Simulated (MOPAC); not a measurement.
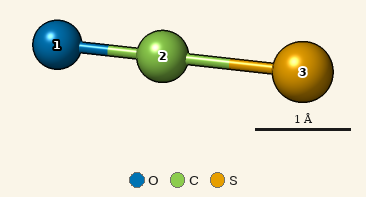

*The structure (ball-and-stick view, seen at a tilt; atoms are numbered from 1 in the order of the input).*

Bond lengths as drawn: C–O 1.16 Å and C–S 1.54 Å.

Frequency calculation of COS

COS, SMILES O=C=S, computed with PM7, closed shell, dispersion built in (MOPAC 23.2.5).

The geometry was optimised with PM7.

## What the program printed
```
MOPAC v23.2.5
PM7 CALCULATION RESULTS

 *  PM7        - The PM7 Hamiltonian to be used
 *  FORCE      - FORCE CALCULATION SPECIFIED
 *  THREADS=1  - MULTI-THREADING NOT USED
 *  AUX        - OUTPUT AUXILIARY INFORMATION
 *  THERMO     - THERMODYNAMIC QUANTITIES TO BE CALCULATED
PM7 FORCE THERMO(298,398,100) THREADS=1 AUX(PRECISION=6)
 COS

   ATOM   CHEMICAL          X               Y               Z
  NUMBER   SYMBOL      (ANGSTROMS)     (ANGSTROMS)     (ANGSTROMS)

     1       O          0.91415900  *   0.68632300  *   0.58920600  *
     2       C          0.08685700  *   0.06527600  *   0.06297300  *
     3       S         -1.01324700  *  -0.76054900  *  -0.63679900  *

          CARTESIAN COORDINATES

    NO.       ATOM           X           Y           Z

     1         O          0.9142      0.6863      0.5892
     2         C          0.0869      0.0653      0.0630
     3         S         -1.0132     -0.7605     -0.6368

           Empirical Formula: C O S  =     3 atoms

      MOLECULAR POINT GROUP   :   C*v

      RHF CALCULATION, NO. OF DOUBLY OCCUPIED LEVELS = 8

          HEAT OF FORMATION =     -24.624834 KCALS/MOLE

          CARTESIAN COORDINATE DERIVATIVES

   NUMBER  ATOM         X            Y            Z

     1       O      0.001092     0.000672    -0.000000
     2       C      0.001497    -0.001178     0.000000
     3       S     -0.002591     0.000506    -0.000000

 DIPOLE           X         Y         Z       TOTAL
 POINT-CHG.     0.084    -0.000     0.000     0.084
 HYBRID        -0.017     0.000     0.000     0.017
 SUM            0.067    -0.000     0.000     0.067

          GRADIENT NORM =   0.00350

          MOLECULAR WEIGHT =   60.07

          ROTATIONAL CONSTANTS IN CM(-1)

          A =    0.00000000   B =    0.20555510   C =    0.20555510

           PRINCIPAL MOMENTS OF INERTIA IN UNITS OF 10**(-40)*GRAM-CM**2

          A =        0.0000   B =      136.1813   C =      136.1813

          ORIENTATION OF MOLECULE IN FORCE CALCULATION

    NO.       ATOM         X         Y         Z

     1          O      -1.6752   -0.0000    0.0000
     2          C      -0.5146   -0.0000    0.0000
     3          S       1.0288    0.0000    0.0000

    FIRST DERIVATIVES WILL BE USED IN THE CALCULATION OF SECOND DERIVATIVES

          ESTIMATED TIME TO COMPLETE CALCULATION =        0.00 SECONDS

    FOR POINT-GROUP C*v  THERE ARE  84 UNIQUE SYMMETRY FUNCTIONS.

 STEP:   1 TIME =     0.00 SECS, INTEGRAL =      0.00 TIME LEFT: 172800.00
 STEP:   2 TIME =     0.01 SECS, INTEGRAL =      0.01 TIME LEFT: 172799.99
 STEP:   3 TIME =     0.00 SECS, INTEGRAL =      0.01 TIME LEFT: 172799.99
 STEP:   4 TIME =     0.01 SECS, INTEGRAL =      0.02 TIME LEFT: 172799.98
 STEP:   5 TIME =     0.00 SECS, INTEGRAL =      0.02 TIME LEFT: 172799.98
 STEP:   6 TIME =     0.01 SECS, INTEGRAL =      0.02 TIME LEFT: 172799.98
 STEP:   7 TIME =     0.00 SECS, INTEGRAL =      0.02 TIME LEFT: 172799.98
 STEP:   8 TIME =     0.01 SECS, INTEGRAL =      0.03 TIME LEFT: 172799.97
 STEP:   9 TIME =     0.01 SECS, INTEGRAL =      0.04 TIME LEFT: 172799.96

(To convert to Hartree/Bohr^2, multiply by (10^(-21) x N x a0^2)/(4.184 x 627.51) =  0.0642)

           FORCE MATRIX IN MILLIDYNES/ANGSTROM

                  O  1       C  2       S  3
 ------------------------------------------
     O    1  16.288212
     C    2  14.781396  19.256811
     S    3   1.565836   4.489102   5.973877

          HEAT OF FORMATION =     -24.624834 KCALS/MOLE

          ZERO POINT ENERGY       5.308 KCAL/MOL

           NORMAL COORDINATE ANALYSIS (Total motion = 1 Angstrom)

   Root No.       1         2         3         4

                 1 Pi      1 Pi      1 Sig     2 Sig

                 440.6     440.6     805.2    2026.8

           1    0.0000   -0.0000   -0.3909   -0.3843
           2   -0.2696    0.0043   -0.0000   -0.0000
           3   -0.0043   -0.2696    0.0000   -0.0000
           4   -0.0000    0.0000   -0.3012    0.5874
           5    0.6291   -0.0100   -0.0000    0.0000
           6    0.0100    0.6291   -0.0000    0.0000
           7    0.0000   -0.0000    0.3079   -0.0283
           8   -0.1012    0.0016    0.0000   -0.0000
           9   -0.0016   -0.1012    0.0000   -0.0000

           MASS-WEIGHTED COORDINATE ANALYSIS (NORMAL COORDINATES)

   Root No.       1         2         3         4

                 1 Pi      1 Pi      1 Sig     2 Sig

                 440.6     440.6     805.2    2026.8

           1    0.0000   -0.0000   -0.6099   -0.6014
           2   -0.4314    0.0068   -0.0000   -0.0000
           3   -0.0068   -0.4314    0.0000   -0.0000
           4   -0.0000    0.0000   -0.4071    0.7965
           5    0.8724   -0.0138   -0.0000    0.0000
           6    0.0138    0.8724   -0.0000    0.0000
           7    0.0000   -0.0000    0.6800   -0.0626
           8   -0.2292    0.0036    0.0000   -0.0000
           9   -0.0036   -0.2292    0.0000   -0.0000

          DESCRIPTION OF VIBRATIONS

 VIBRATION          2    1Pi         ATOM PAIR     ENERGY CONTRIBUTION    RADIAL
 FREQUENCY           440.59         O 1 -- C 2         +57.5% ( 94.7%)      0.0%
 TRANSITION DIPOLE   0.9061         C 2 -- S 3         +42.5% ( 81.4%)      0.0%
 TRAVEL (Ang.)       0.1419
 REDUCED MASS        7.6039
 EFFECTIVE MASS     13.5475
 FORCE CONSTANT      0.8697

 VIBRATION          3    1Sig        ATOM PAIR     ENERGY CONTRIBUTION    RADIAL
 FREQUENCY           805.21         C 2 -- S 3         +80.6% (111.7%)    100.0%
 TRANSITION DIPOLE   3.5061         O 1 -- C 2         +19.4% ( 54.8%)    100.0%
 TRAVEL (Ang.)       0.0944
 REDUCED MASS        9.3970
 EFFECTIVE MASS     21.9686
 FORCE CONSTANT      3.5897

 VIBRATION          4    2Sig        ATOM PAIR     ENERGY CONTRIBUTION    RADIAL
 FREQUENCY          2026.80         O 1 -- C 2         +69.8% ( 99.6%)    100.0%
 TRANSITION DIPOLE   9.0474         C 2 -- S 3         +30.2% ( 65.5%)    100.0%
 TRAVEL (Ang.)       0.0693
 REDUCED MASS        6.9272
 EFFECTIVE MASS     13.4526
 FORCE CONSTANT     16.7660

      SYMMETRY NUMBER FOR POINT-GROUP C*v =  1

          SYSTEM IS A GROUND STATE

 COS

          MOLECULE IS LINEAR

          THERE ARE  4 GENUINE VIBRATIONS IN THIS SYSTEM
          THIS THERMODYNAMICS CALCULATION IS LIMITED TO
          MOLECULES WHICH HAVE NO INTERNAL ROTATIONS

                    CALCULATED THERMODYNAMIC PROPERTIES
                                          *
   TEMP. (K)   PARTITION FUNCTION   H.O.F.    ENTHALPY  HEAT CAPACITY ENTROPY
                                   KCAL/MOL   CAL/MOLE    CAL/K/MOL  CAL/K/MOL

 298.00  VIB.     0.1316D+01                   389.3448     3.4145     1.8521
         ROT.     0.1008D+04                   592.1869     1.9872    15.7294
         INT.     0.1326D+04                   981.5316     5.4017    17.5815
         TRA.     0.4501D+27                  1480.4672     4.9680    38.1966
         TOT.                      -24.625    2461.9988    10.3697    55.7781

 298.00  VIB.     0.1316D+01                   389.3448     3.4145     1.8521
         ROT.     0.1008D+04                   592.1869     1.9872    15.7294
         INT.     0.1326D+04                   981.5316     5.4017    17.5815
         TRA.     0.4501D+27                  1480.4672     4.9680    38.1966
         TOT.                      -24.625    2461.9988    10.3697    55.7781

 398.00  VIB.     0.1668D+01                   779.4972     4.3262     2.9747
         ROT.     0.1346D+04                   790.9073     1.9872    16.3044
         INT.     0.2244D+04                  1570.4045     6.3134    19.2791
         TRA.     0.6947D+27                  1977.2682     4.9680    39.6341
         TOT.                      -23.539    3547.6728    11.2814    58.9132

   *: NOTE: HEATS OF FORMATION ARE RELATIVE TO THE
            ELEMENTS IN THEIR STANDARD STATE AT 298K
              (=  Standard Enthalpy of Formation).

            Hvib:  Zero-point energy is not included.
                   frequencies of less than zero cm-1 are not included.
            Hrot = (3/2)RT
            Htra = (3/2)RT + pV = (5/2)RT

            Heat capacity is Cp, not Cv

           FORCE CONSTANT IN CARTESIAN COORDINATES (Millidynes/A)

    ATOM   CHEMICAL       X               Y               Z
   NUMBER   SYMBOL  FORCE CONSTANT  FORCE CONSTANT  FORCE CONSTANT

      1       O       16.280614        0.339758        0.339758
      2       C       19.201086        1.046193        1.046193
      3       S        5.967032        0.193678        0.193678

 *                    *
 * JOB ENDED NORMALLY *
 *                    *

 TOTAL JOB TIME:             0.05 SECONDS

 == MOPAC DONE ==
```

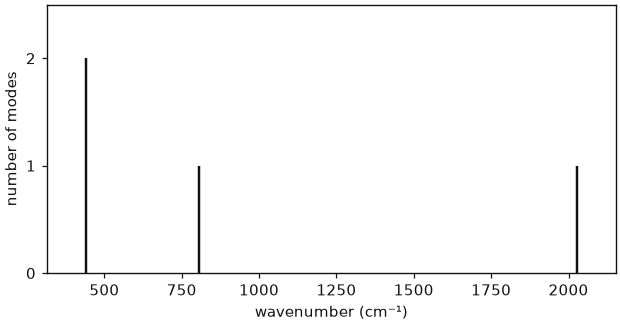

*Harmonic vibrational wavenumbers from the force constants; neighbouring modes closer than 7 cm⁻¹ are counted in one stick.*

4 modes from 441 to 2027 cm⁻¹, none imaginary.

This output came from the following input.

## Input (input.mop)
```
PM7 FORCE THERMO(298,398,100) THREADS=1 AUX(PRECISION=6)
COS

O      0.914159 1     0.686323 1     0.589206 1
C      0.086857 1     0.065276 1     0.062973 1
S     -1.013247 1    -0.760549 1    -0.636799 1
```

Launched with:
```bash
mopac input.mop
```

## Summary

- outcome: converged
- heat of formation: −24.62 kcal/mol
- basis functions: 17
- zero-point energy: 0.008459 hartree
- wavenumbers, lowest and highest: 441 and 2027 cm⁻¹
- hardware: 1 thread of Arm Neoverse N1, 98 GiB of memory available, shared host
- peak memory: 0.072 GiB

## Notes

MOPAC's energies along a path are heats of formation.
